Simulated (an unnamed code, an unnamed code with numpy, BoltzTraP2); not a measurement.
# KZnCl3 (invented, perovskite type): electron mobility, acoustic against temperature, fitted and tested on a withheld row

System: KZnCl3 (invented, perovskite type), 1 K, 1 Zn and 3 Cl in the cell, space group Pm-3m. Cell as run: a = 4.867, b = 4.867, c = 4.867 Å, angles 90.0, 90.0, 90.0°, 5 atoms. From the study “KZnCl3 (invented, perovskite type): polar coupling, polarons and model mobilities”.

Method: DFT PBEsol, scalar-relativistic, plane waves, PAW (unnamed code). Settings shared by all rows: cutoff 420 eV. The relaxation-time mobilities include in-scattering, computed again from the inputs after a first pass without it. The continuum model cannot tell whether a carrier traps itself on a few atoms, as holes do in many halides and oxides. Two models stand side by side: the polaron model dresses the carrier and counts polar modes alone, while the relaxation-time model keeps the bare mass and adds acoustic and impurity scattering, so their mobilities need not agree. Hellwarth's formula also reads low where kT is well under the phonon energy, by about 3kT/2ħω. These are closed-form models on parabolic, isotropic bands, good for trends.

Models at n = N_ionised = 1e16 cm^-3; no intervalley or optical deformation scattering.

The table, with one value held back:

| temperature (K) | electron mobility, acoustic (cm²/Vs) |
| --- | --- |
| 100 | 144000 |
| 150 | 78500 |
| 200 | 51000 |
| 300 | 27800 |
| 400 | ? |
| 500 | 12900 |
| 700 | 7800 |

**Question.** Choose a law, fit it, and give the withheld electron mobility, acoustic (temperature = 400 K).

**Law.** Phonon-limited mobilities often follow a power of the temperature over a limited range, a straight line of ln μ against ln T. Only rows from 200 K up are used. In symbols, ln μ = c0 + c1 ln T, with electron mobility, acoustic in cm²/Vs.

**Fit.** Least squares on 4 rows: the means are 5.94195 for ln T and 9.87483 for ln μ; the sums about the means are Sxx = 0.916402 and Sxy = -1.37408. So c1 = Sxy/Sxx = -1.4994 and c0 = 9.87483 − c1 × 5.94195 = 18.784.

| temperature (K) | ln T | ln μ | computed | fit | computed − fit |
| --- | --- | --- | --- | --- | --- |
| 200 | 5.2983 | 10.8396 | 51000 | 51007.6 | -7.6 |
| 300 | 5.7038 | 10.2328 | 27800 | 27770.3 | 29.7 |
| 500 | 6.2146 | 9.4650 | 12900 | 12910.9 | -10.9 |
| 700 | 6.5511 | 8.9619 | 7800 | 7795.3 | 4.7 |

The exponent is c1 = -1.5, so μ goes as T^-1.5 over this range. This recovers the T^(−3/2) law that the deformation-potential formula has built in.

**Prediction.** At temperature = 400 K, ln T = 5.9915, the fit gives ln μ = 9.8003, so the law predicts 18040.0 cm²/Vs. The computed value is 18100 cm²/Vs, 60.0 above the prediction (0.3 % of it). The row lies between fitted rows, so this is an interpolation.

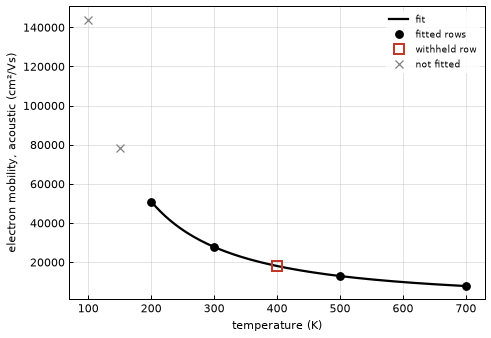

The rows, the fitted law and the withheld row.

Wall times in the study that this comes from, which may hold more runs than are used here (PBEsol, KZnCl3, 5 atoms), all on 4 threads of Intel Xeon Platinum 8259CL at 2.50GHz (Skylake/Cascade Lake), shared host:

| program | run | k-mesh | cutoff | dense mesh | runs | wall time |
| --- | --- | --- | --- | --- | --- | --- |
| unnamed code | SCF | 4×4×4 | 420 eV | – | 2 | 0.9 to 2.8 s each |
| unnamed code | cell relaxation | 6×6×6 | 420 eV | – | 3 | 2.4 to 7.8 s each |
| unnamed code | SCF | 6×6×6 | 420 eV | – | 1 | 0.82 s |
| unnamed code | SCF, dense-mesh levels and bands, from a saved state | 6×6×6 | 420 eV | 10×10×10 | 1 | 3.3 s |
| unnamed code | SCF and states at listed k-points, from a saved state | 6×6×6 | 420 eV | – | 1 | 3.9 s |
| BoltzTraP2 | BoltzTraP2 interpolation and integration | – | – | 10×10×10 | 1 | 4.7 s |
| unnamed code | SCF and states at listed k-points | 4×4×4 | 420 eV | – | 6 | 1.1 to 1.5 s each |
| unnamed code | DFPT phonons | 6×6×6 | 420 eV | – | 1 | 47 s |

[Hosts, paths, dates, database ids (printed as entryN), source tags and the programs' standing remarks are cut or masked in the printed files.]
